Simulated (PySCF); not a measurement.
# Excited-state calculation of C4H12GeO

C4H12GeO, computed with TDDFT PBE0/def2-SVP, vertical, gas phase, core orbitals frozen in the response (PySCF 2.14.0).

The run did not end well. The geometry comes from this level: GFN2-xTB.

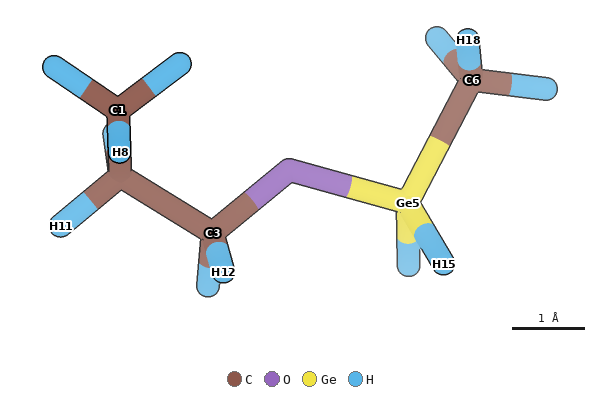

*The input geometry (stick view, seen at a tilt; atoms are numbered from 1 in the order of the input). Sticks mark near contacts.*

Bond lengths as drawn: C–C 1.52 to 1.53 Å, C–Ge 1.96 Å, C–H 1.09 to 1.10 Å, C–O 1.41 Å, Ge–H 1.52 Å and Ge–O 1.76 Å.

**Input**
```
{"job": {"kind": "uv", "xc": "PBE0", "basis": "def2-SVP", "nstates": 12, "ntriplets": 2, "tda": false, "scf": {"max_cycle": 1}}, "charge": 0, "multiplicity": 1}
C     -2.425568     0.774453     0.155496
C     -2.053951    -0.519698    -0.556714
C     -0.726299    -1.079433    -0.053611
O      0.312856    -0.193224    -0.411389
Ge     2.032163    -0.483534    -0.202796
C      2.836862     1.159354    -0.902008
H     -3.337180     1.193353    -0.263763
H     -2.581574     0.593685     1.216954
H     -1.623359     1.498529     0.041893
H     -1.963096    -0.334087    -1.628215
H     -2.830056    -1.272039    -0.401669
H     -0.761379    -1.198485     1.036912
H     -0.552534    -2.069912    -0.494013
H      2.392122    -1.747835    -0.959481
H      2.312357    -0.754767     1.262839
H      3.921203     1.100356    -0.893566
H      2.506249     1.328308    -1.923271
H      2.532424     2.011294    -0.300014
```

The first line tells a small driver script what to run in PySCF; the rest is the geometry in Å.

Machine: 1 CPU thread, shared host.

Command:
```bash
OMP_NUM_THREADS=1 python <driver script> task.json out
```

**What the program printed**
```
final grid: 133544 points
cycle   1  E = -2310.7903489515  dE = -2.414e-01  |g| = 8.023e-01  |ddm| = 4.008e+00
SCF not converged, last energy = -2310.7903489515
```

**Outcome**

- outcome: not converged
- total energy: −2310.790349 hartree
- HOMO: −9.17 eV
- LUMO: −0.60 eV
- dipole moment: 2.34 D
- wall time: 3 s
- peak memory: 0.67 GiB

Some settings of this run were drawn to be unusual or wrong. The run did not converge. At least one of its steps failed, so the values that rest on that step are not results. Spin–orbit coupling is left out, which matters for the heavy atoms.

Hardware: one thread of Intel Xeon Platinum 8488C. The machine was shared with other jobs.
